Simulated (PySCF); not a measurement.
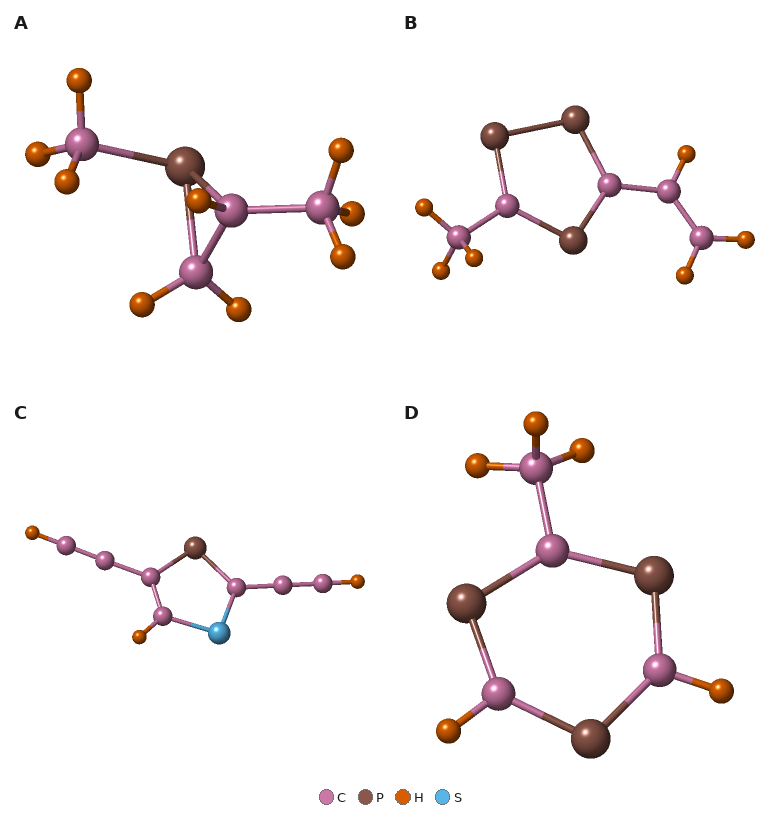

(Drawn from a calculation with PySCF.)

### Which panel belongs to which SMILES?
(1) C#Cc1csc(C#C)p1
(2) C[C@@H]1CP1C
(3) Cc1pcpcp1
(4) C=Cc1ppc(C)[p-]1

A is (2), B is (4), C is (1), D is (3).

Timing: 4 timed runs behind this (inputs of 12 to 14 atoms) took 51 s to 1.9 min of wall time each, on one thread (processor not recorded).
